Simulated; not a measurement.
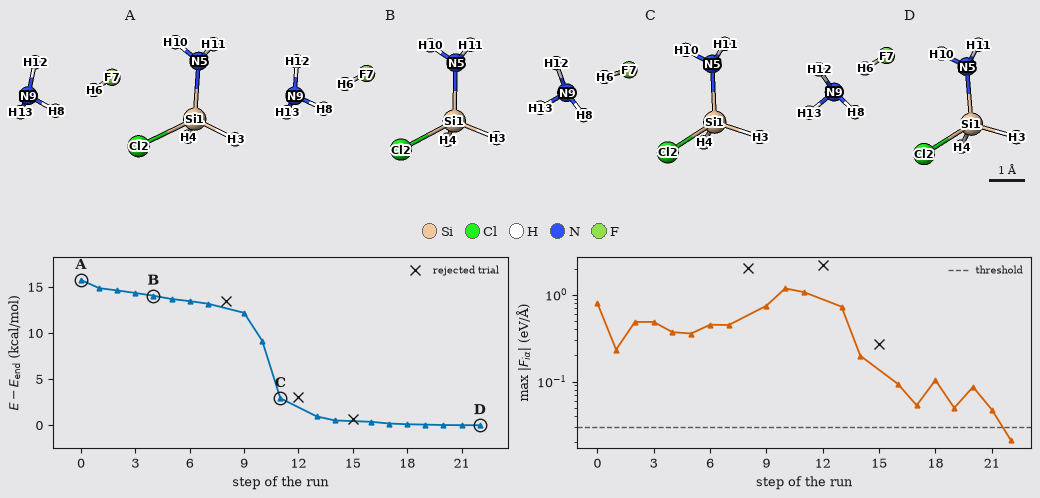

Frames of a relaxation of SiN₂H₈ClF, marked on the history of the run. A ball-and-stick model, seen from a free direction.

The run was meant to prepare an end point of a later path (reaction) calculation, from a guessed geometry; whether the relaxed structure still is that end point isn't judged here.

All numbers below come from RKS BHLYP-D4/def2-SVP.

The input:
```yaml
crystal:
  periodic: [false, false, false]
  atoms:
    - { symbol: Si, position_ang: [-1.49788, -0.351499, -1.295336] }
    - { symbol: Cl, position_ang: [0.171635, -1.599042, -0.885218] }
    - { symbol: H, position_ang: [-1.990405, -0.85392, -2.592438] }
    - { symbol: H, position_ang: [-2.436651, -0.609528, -0.19919] }
    - { symbol: "N", position_ang: [-1.134676, 1.296706, -1.419431] }
    - { symbol: H, position_ang: [0.262087, 0.108629, 1.248854] }
    - { symbol: F, position_ang: [-0.442779, 0.678274, 1.299039] }
    - { symbol: H, position_ang: [2.068752, -0.99856, 0.835532] }
    - { symbol: "N", position_ang: [2.410374, -0.617135, 1.710596] }
    - { symbol: H, position_ang: [-0.878773, 1.814613, -0.595256] }
    - { symbol: H, position_ang: [-0.770458, 1.693357, -2.268981] }
    - { symbol: H, position_ang: [2.390236, 0.390959, 1.683476] }
    - { symbol: H, position_ang: [1.848437, -0.952852, 2.478252] }
basis:
  gaussian: { orbitals: def2-SVP }
hamiltonian:
  xc: { name: BHLYP }
  dispersion: d4
relax:
  f_tol: 0.03
  max_steps: 50
output:
  orbitals: {}
```

Command:
```bash
dft run input.yaml --threads 2 --pin off --max-ram 3072MiB --backend cpu --events-out ev --progress --plain --runs-dir out
```

Describe the path.

The largest move after the best rigid fit is that of N9, 0.87 Å. By element the largest moves are N 0.87 Å, H 0.72 Å, F 0.70 Å, Cl 0.50 Å, Si 0.24 Å. Among the contacts that change: H6–F7 0.908 → 0.962 Å, N5–H10 1.006 → 1.014 Å, Si1–N5 1.692 → 1.687 Å, Si1–Cl2 2.124 → 2.120 Å. Bond angles that change, for instance: H8–N9–H13 110.1° → 107.3°, H8–N9–H12 110.2° → 107.5°. After 19 accepted moves (22 points after the start) the energy has fallen by 15.8 kcal/mol. Largest force component: 0.8 eV/Å at the start, 0.021 eV/Å at the end. The line search rejected the trial steps at points 8, 12, 15 of the run, counted from 0. From step 0 to 4: H6 moves most (0.31 Å), energy −1.71 kcal/mol. From step 4 to 11: N9 moves most (0.46 Å), energy −11.1 kcal/mol. From step 11 to 22: F7 moves most (0.43 Å), energy −2.93 kcal/mol.

The BHLYP-D4/def2-SVP relaxation behind this (13 atoms in its input) needed 50 s on 2 threads of Intel Xeon 6975P-C (Granite Rapids), with a peak memory of 0.3 GiB. The host was shared, so the time is rough. The program was a development build.
